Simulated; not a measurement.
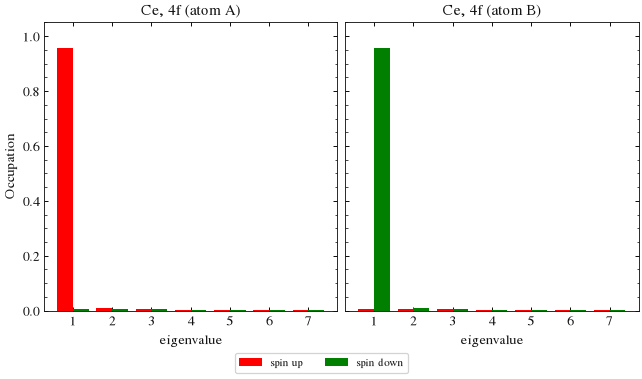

Eigenvalues of the local occupation matrix of the f shell, one panel for each unlike atom (Löwdin-orthogonalised atomic projectors).

The material is CeB, space group Fm-3m (No. 225), 4 atoms in the cell, rocksalt type; a = 3.98 Å, b = 6.89 Å, c = 7.96 Å, α = 30.00°, β = 60.00°, γ = 54.74°.

Method: DFT PBE+U, scalar-relativistic, plane waves, PAW, Ueff = 5 eV on Ce f, spin-polarised, 4×4×4 k mesh, 420 eV cutoff.

Q: How many states of the shell are filled, counting eigenvalues over 0.6?

A: Counting eigenvalues over 0.6 as filled, Ce (atom A) has 1 filled f state (f¹), 1 up and 0 down; the eigenvalues sum to 1.0; Ce (atom B) has 1 filled f state (f¹), 0 up and 1 down; the eigenvalues sum to 1.0.

The run may have settled in a state above the lowest, so this need not be the ground state. The structure was built from a prototype or by substitution, so it need not be a known phase. The k mesh is coarse for this system.

Time and hardware: the PBE+U single point behind this (4 atoms in its input) needed 22 s of wall time on 2 threads of Arm Neoverse V2, with a peak memory of 0.5 GiB. The host was shared with other jobs. The program was a development build.
